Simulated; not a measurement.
# Electron transmission: C₂ in line between two Al chains

The transmission of C₂ in line between two Al chains, at zero bias (PBE). The grey steps count the channels that the perfect lead has open at each energy, the most that could pass. Both spins are treated alike.

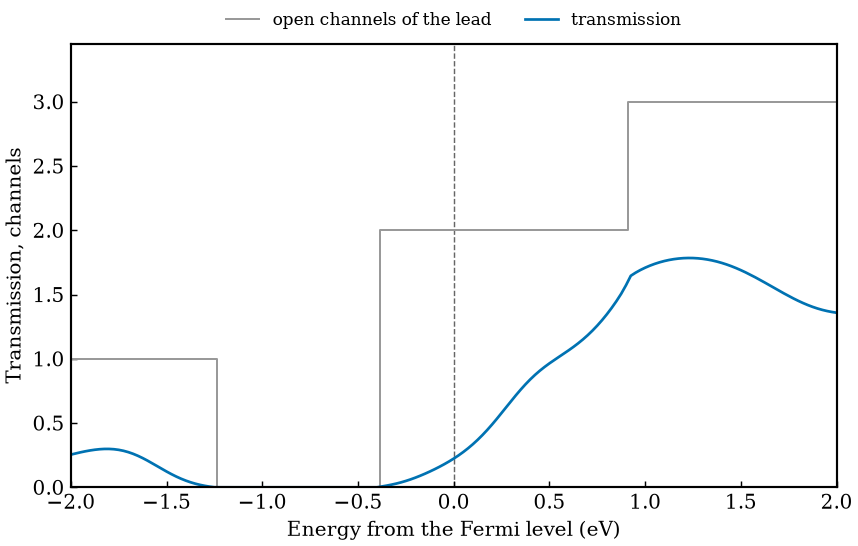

At the Fermi level the lead offers two channels for each spin, of which 0.223 gets through. That makes a conductance of 0.223 G₀ (G₀ = 2e²/h). The leads are straight, evenly spaced chains, which a free chain of such atoms needn't be. Between the leads the chain isn't straight: an atom stands 1.1 Å off the axis.

Unless a measurement is named, the values are calculated.

Cost of the run (SCF and transmission, PBE, Al7C, 16 atoms, k-mesh 1×1×2, cutoff 420 eV): 34 s of wall time on 4 threads of Arm Neoverse V2, shared host.
